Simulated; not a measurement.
## BH4BrO2: nudged elastic band (part 2 of 2)

BH4BrO2; RHF/def2-SVP. The run did not end well. It belongs to a series of runs on one base structure; here: band between the two ends.

Geometry of the input (Å):
```
B  -0.1224  -0.8875  0.3108
Br 1.7449  -1.4443  0.2019
O  -0.9620  -1.3212  -0.6309
O  -0.5364  -0.0956  1.3119
H  1.0728  2.0805  -1.4394
H  0.5263  2.5134  -1.1686
H  -1.8487  -1.0089  -0.5191
H  0.1255  0.1637  1.9333
```

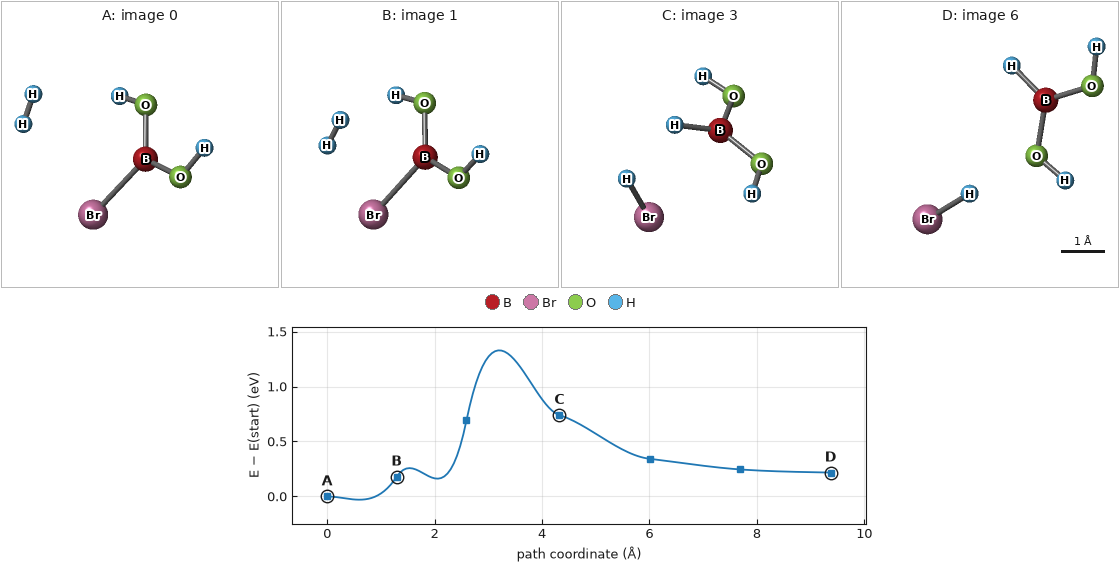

Images of the last band (counted from 0; ball-and-stick, seen at an oblique angle) above the energy along the path; the line is a cubic interpolation that uses the forces. The highest image is number 3, 0.741 eV above the start and 0.524 eV above the end (the climbing image); the end lies 0.217 eV above the start. The path is 9.38 Å long. The band had not converged after 60 iterations.

```
Unfinished report: {"positions_ang":[[-0.6291022418012282,0.19769824101127298,0.12642535651978898],[2.1968333989947184,-1.0116045676213583,-0.4274202279497351],[-1.4412262770721793,-0.7165287484158224,-0.42682528817617493],[-0.5090064510856148,0.20252832432890994,1.4668762985946366],[1.8039048550519081,0.30878754734995806,-0.703729683952269],[-0.16587822874794814,1.1142168894165767,-0.5233569820141766],[-1.3946544512785284,-0.8722524608834088,-1.343258201113081],[0.13912839593887158,0.7772537748138703,1.83138772809101]],"unchecked":["starts","cluster_reference","orbital_swaps","neighbouring_geometries","increment"],"mean_field":{"relativity":"none","state":{"energy":{"ev":-74798.6937435828,"hartree":-2748.801294701074},"converged":true,"gradient_ev":0.00006049331293645064,"stability":{"kind":"minimum","curvature_ev":37.455261157517086},"curvature_floor_ev":0.00030000000000000003,"spin_squared":-7.105427357601002e-15},"others":[],"fillings":{"estimated":0,"unestimated":0,"tried":0,"untried":0,"excluded_magnetic_sites":0},"n_dropped_functions":0,"n_trapped_functions":0,"passes":{"evaluations":4,"products":28},"factors":{"origin":"Cholesky decomposition","count":995,"bound_ev":0.0008195332570630084},"gradient_stop_ev":0.00009,"reference_kind":"stationary","symmetry":{"irreps":["A"],"axes":[[0.9827759032576429,-0.15469719446372113,0.10109550930272504],[0.16243583371249,0.9839870749543169,-0.07337599232021116],[-0.08812561433687713,0.08853369046809834,0.9921671541377726]],"occupied":[{"A":30},{"A":30}]},"held":{"pivots":991,"left_out":0,"joined":4},"density_repulsion":{"missed_ev":0.000014825679718012437,"excess_ev":0.0,"most_excess_ev":0.000162,"are_drawn_again":false,"n_first_factors":995,"energy_change_ev":0.0,"n_dropped_ends":0}},"factors":{"origin":"Cholesky decomposition","count":995,"bound_ev":0.0008195332570630084},"n_frozen":0,"n_occupied":[30,30],"n_virtual":[64,64],"reference":{"ev":-74798.6937435828,"hartree":-2748.801294701074},"total":{"ev":-74798.6937435828,"hartree":-2748.801294701074},"forces_ev_per_angstrom":[[-0.7627211076591272,0.8249815169539945,0.114558077883393],[0.3917081206900315,-0.19879968486326816,-0.07678150529091926],[0.037462196579379145,-0.3816658371119488,0.760528784550685],[0.04273474001906844,-0.3599897773737084,0.052324530585460396],[0.16288458506359735,0.017767282945192125,-0.07428334796295889],[0.15647558204640258,-0.30686818390760157,-0.04613073919846074],[0.011673591595049559,0.19483839311319404,-0.7096221114132398],[-0.04021770833503605,0.20973629024222387,-0.0205936891561001]],"charge_distribution":{"dipole_moment_e_ang":[0.3066314126888736,0.39032915042337457,-0.32956476548684327],"mulliken_charges_e":[0.30391357747250414,-0.11530905381086143,-0.24801335581967443,-0.2549388802684316,0.13255086964653462,-0.20126398070929508,0.19053652936711674,0.1925242941221098],"lowdin_charges_e":[-0.5367053297480222,0.1253606258139328,0.2863128442652272,0.274007826679437,-0.015462266965785343,-0.09076604868459448,-0.02417040285785399,-0.018577248502292587]},"n_threads":2,"memory_gib":2.556818182580173,"seconds":{"hamiltonian":0.469831171,"orbitals":0.0,"second_order":0.0,"solver_start":0.0,"cycles":0.0,"cycle":0.0,"perturbative":0.0,"full_ci_increment":0.0,"forces":0.0}}
this run last wrote the band of iteration 60 to [file]
Error: NEB band did not converge after 60 iterations: max|band force component| = 1.53e0 eV/Å (threshold 3.0e-2); raise `neb.max_iterations` in a new run, which can start from the last band evaluated (`neb.initial_path`, with `crystal.atoms` and `neb.final_atoms` set to its first and last images), add images, or start from endpoints closer to local minima. Where this run's directory can be resumed (`checkpoint.write`), a resume goes on for up to `neb.max_iterations` more; to start a new run from the last band, take its images' positions from the `neb_iteration` event of iteration 60 (`data.images[].positions_ang`), in the event stream of the run that computed that iteration (not this run's, if it was resumed behind it). With `checkpoint.write`, `steps/00-neb/state/checkpoint.json` in the run directory holds the last saved band, under `neb.evaluated.images[].positions_ang` (a band under a hybrid functional on support functions is neither saved nor resumed: `neb.initial_path` says where its path is): check the last entry of `neb.iterations` there, which is earlier than 60 if that iteration was not saved or its write failed. If the band's step has no `state` directory and holds `state.next`, a write was cut short, and the file is under `state.next` instead (behind a loss of power it can be under `state.prev`)
this run wrote the band of iteration 60 to [file] as well, whether or not its events were kept: a new run's `neb.initial_path` can list its `images[].positions_ang`
a run's events are kept only if it was started with --events-out <file>, and are in that file
```

## The last band as extended XYZ (Å, eV, eV/Å)
```
8
Properties=species:S:1:pos:R:3:forces:R:3 image=0 energy=-74799.43458
B    -0.1224   -0.8875    0.3108   -0.0203  -0.0104   0.0056
Br    1.7449   -1.4443    0.2019    0.0008   0.0028  -0.0029
O    -0.9620   -1.3212   -0.6309    0.0054   0.0094  -0.0017
O    -0.5364   -0.0956    1.3119    0.0167  -0.0014  -0.0029
H     1.0728    2.0805   -1.4394   -0.0258   0.0203   0.0148
H     0.5263    2.5134   -1.1686    0.0273  -0.0204  -0.0136
H    -1.8487   -1.0089   -0.5191    0.0034  -0.0048   0.0026
H     0.1255    0.1637    1.9333   -0.0076   0.0045  -0.0020
8
Properties=species:S:1:pos:R:3:forces:R:3 image=1 energy=-74799.25419
B    -0.0935   -0.6488    0.2545    0.1544  -0.1222  -0.0828
Br    1.7913   -1.0911   -0.0428    0.2254  -0.1406   0.2844
O    -0.8995   -1.1239   -0.6901    0.3855  -0.2322  -0.2290
O    -0.4701    0.0687    1.3226   -0.0136  -0.0482  -0.1821
H     0.9371    1.4637   -1.0235   -0.0382   0.1626  -0.0850
H     0.2834    1.8034   -0.9123    0.0051   0.1511  -0.0622
H    -1.7904   -0.8544   -0.7697   -0.6080   0.2912   0.3717
H     0.2418    0.3824    1.8614   -0.1106  -0.0617  -0.0151
8
Properties=species:S:1:pos:R:3:forces:R:3 image=2 energy=-74798.74332
B    -0.3735   -0.4165    0.3406    0.7659  -1.0246   0.2485
Br    1.5306   -1.0754   -0.2430   -1.0260  -0.3588   0.6896
O    -1.3996   -0.7862   -0.4265    0.8366   0.1154  -0.3760
O    -0.5203    0.1992    1.5117    0.0541   0.1900  -0.5487
H     1.1478    1.1624   -0.9294   -1.9841   1.4686  -0.1176
H     0.4303    1.5219   -0.9019    1.7362  -0.2511  -0.2957
H    -1.0750   -1.1907   -1.2250   -0.4974  -0.0138   0.2082
H     0.2596    0.5855    1.8737    0.1148  -0.1258   0.1917
8
Properties=species:S:1:pos:R:3:forces:R:3 image=3 energy=-74798.69374
B    -0.6291    0.1977    0.1264   -0.7627   0.8250   0.1146
Br    2.1968   -1.0116   -0.4274    0.3917  -0.1988  -0.0768
O    -1.4412   -0.7165   -0.4268    0.0375  -0.3817   0.7605
O    -0.5090    0.2025    1.4669    0.0427  -0.3600   0.0523
H     1.8039    0.3088   -0.7037    0.1629   0.0178  -0.0743
H    -0.1659    1.1142   -0.5234    0.1565  -0.3069  -0.0461
H    -1.3947   -0.8723   -1.3433    0.0117   0.1948  -0.7096
H     0.1391    0.7773    1.8314   -0.0402   0.2097  -0.0206
8
Properties=species:S:1:pos:R:3:forces:R:3 image=4 energy=-74799.09234
B    -0.6824    0.3709    0.2088    0.0010   0.0188   0.0053
Br    2.7829   -0.7659   -0.9555    0.0326   0.0061  -0.0064
O    -1.3086   -0.3828   -0.7123    0.0101   0.0205  -0.0163
O    -0.6274   -0.0342    1.4965   -0.0226   0.0000  -0.0133
H     1.8295    0.0609   -1.5797   -0.0010  -0.0248  -0.0300
H    -0.1811    1.3995   -0.1556    0.0034   0.0189   0.0157
H    -1.6724   -1.1856   -0.3697   -0.0048  -0.0252   0.0340
H    -0.1407    0.5372    2.0678   -0.0187  -0.0143   0.0111
8
Properties=species:S:1:pos:R:3:forces:R:3 image=5 energy=-74799.18897
B    -0.5319    0.4779    0.4116    0.0040   0.0060   0.0050
Br    2.7276   -0.7138   -1.8438    0.0017   0.0015  -0.0169
O    -0.7065   -0.3394   -0.6508    0.0137  -0.0030   0.0004
O    -0.9217    0.0594    1.6336   -0.0080   0.0030   0.0007
H     1.3358   -0.5392   -1.6855   -0.0115  -0.0133   0.0009
H    -0.0251    1.5483    0.2279    0.0029   0.0026   0.0093
H    -1.1264   -1.1589   -0.4288    0.0134  -0.0002  -0.0049
H    -0.7519    0.6658    2.3359   -0.0163   0.0034   0.0054
8
Properties=species:S:1:pos:R:3:forces:R:3 image=6 energy=-74799.21746
B    -0.3759    0.4332    0.6653   -0.0096   0.0033  -0.0240
Br    2.4414   -0.6996   -2.7497    0.0140   0.0000  -0.0144
O    -0.1734   -0.4937   -0.2986    0.0224   0.0128  -0.0004
O    -1.3833    0.2505    1.5428   -0.0127   0.0004   0.0230
H     1.4084   -0.5916   -1.7916   -0.0139  -0.0010   0.0134
H     0.3476    1.3877    0.7019    0.0126   0.0009   0.0022
H    -0.7865   -1.2145   -0.2622   -0.0107  -0.0154  -0.0010
H    -1.4783    0.9282    2.1921   -0.0021  -0.0011   0.0013
```

## What the run reported

- outcome: not converged
- highest image above the start (band not converged): 0.741 eV
- highest image above the end: 0.524 eV
- wall time: 2.5 min (CPU time 4.5 min)
- peak memory: 0.21 GiB

## What went wrong

The run did not converge: “NEB band did not converge after 60 iterations: max|band force component| = 1.53e0 eV/Å (threshold 3.0e-2); raise `neb.max_iterations` in a new run, which can start from the last band evaluated (`neb.initial_path`, with `crystal.atoms` and `neb.final_atoms` set to its first and last images), add images, or start from endpoints closer to local minima …” Its last values aren't those of a finished run.

Hardware: 2 threads of AMD EPYC 9R45 (Zen 5). The host was shared with other jobs. The program was a development build.
